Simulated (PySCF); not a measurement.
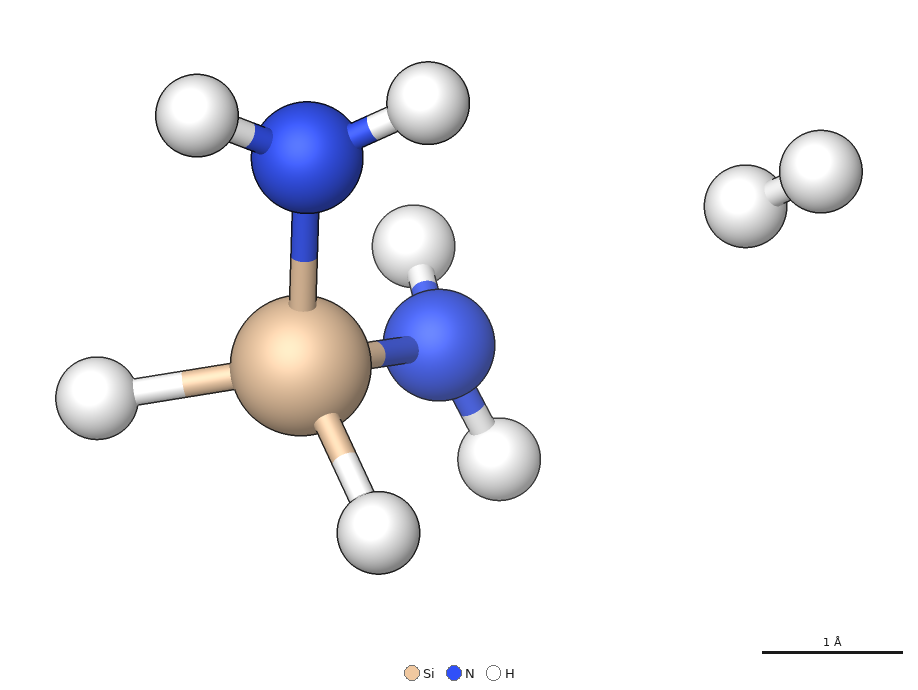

Simulated data, not a measurement (program: PySCF).

Ball-and-stick drawing of a structure. Every bond is drawn as one stick, whatever its order.

Identify the structure.

It has 11 atoms: 8 hydrogen, 2 nitrogen and 1 silicon (H₈N₂Si). Judged by distances it falls into 2 fragments: H6N2Si, H2. The point group is C1. Coordination, clear cases only: 1 Si tetrahedral.

Timing: the PBE0-D4/def2-TZVP run behind this (11 atoms in its input) took 5.9 min of wall time on 4 threads of Arm Neoverse V1. The host was shared with other jobs.
